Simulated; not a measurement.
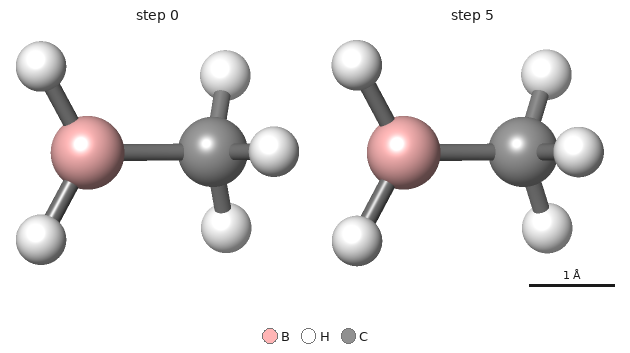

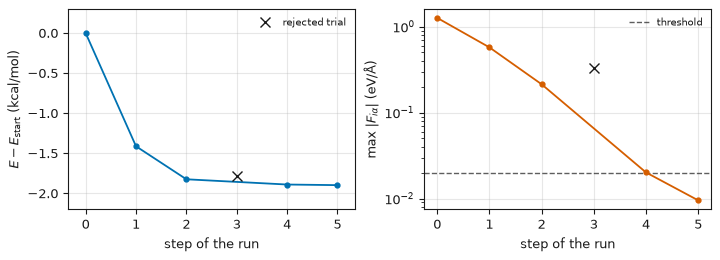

First and last geometry of a relaxation of CH₅B, with the history of the run. The picture is a ball-and-stick view, seen at a tilt.

The run prepares the start of a later molecular dynamics calculation, from a guessed geometry.

Level of theory: RKS PBE-D4/cc-pVDZ. Settings: no spin polarisation; force threshold 0.02 eV/Å; at most 40 steps.

Read the history and describe the run.

It converged. An H atom moves most after the best rigid fit: 0.12 Å. By element the largest moves are H 0.12 Å, C 0.09 Å, B 0.03 Å. Among the contacts that change: B–C 1.600 → 1.555 Å, B–H 1.190 → 1.218 Å, C–H 1.110 → 1.123 Å. Bond angles that change, for instance: B–C–H 109.5° → 102.0°, B–C–H 109.5° → 115.9°, B–C–H 109.5° → 115.9°. The energy falls by 1.90 kcal/mol in 4 accepted moves (5 points after the start). The largest force component goes from 1.3 to 0.0095 eV/Å. The line search rejected the trial step at point 3 of the run, counted from 0. The run took 3.2 s on 1 thread of Intel(R) Xeon(R) 6975P-C (Granite Rapids), with other jobs on the host, peak memory 0.12 GiB.
